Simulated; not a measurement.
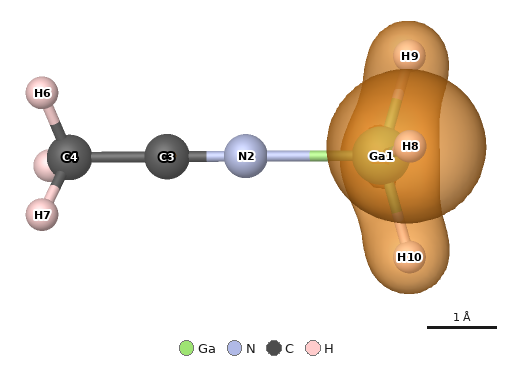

*C₂H₆GaN (Ga(NCMe)H3) (charge +1, doublet). Isosurfaces of the spin density (α minus β) at +0.02 (orange) and −0.02 e/Å³ (purple), seen across its widest extent.*

Geometry: r2SCAN-D4/def2-SVP.

The calculation used UKS PBE0-D4/def2-TZVP.

```yaml
atoms:
  - { symbol: Ga, position_ang: [-0.2958, 0.0036, -2.3109] }
  - { symbol: N, position_ang: [-0.1295, 0.0026, -0.3278] }
  - { symbol: C, position_ang: [-0.0704, 0.0007, 0.8303] }
  - { symbol: C, position_ang: [0.0000, -0.0020, 2.2645] }
  - { symbol: H, position_ang: [-1.0209, -0.0373, 2.6787] }
  - { symbol: H, position_ang: [0.5028, 0.9141, 2.6133] }
  - { symbol: H, position_ang: [0.5617, -0.8860, 2.6065] }
  - { symbol: H, position_ang: [1.4276, -0.0014, -2.9422] }
  - { symbol: H, position_ang: [-0.4915, 1.4853, -2.7062] }
  - { symbol: H, position_ang: [-0.4841, -1.4796, -2.7062] }
```

Question: Where is the unpaired spin?

Answer: The unpaired spin (1 electron) lies mostly on H8 (about 0.6) and Ga1 (about 0.3), in electrons by Hirshfeld's partition.

Timing: the PBE0-D4/def2-TZVP single point behind this (10 atoms in its input) took 2.7 s on 4 threads of AMD EPYC 7B13. Command: `dft run in.yaml --threads 4 --pin off --events-out ev --progress --plain --max-ram 3916MiB`. The host was shared, and the program was a development build.
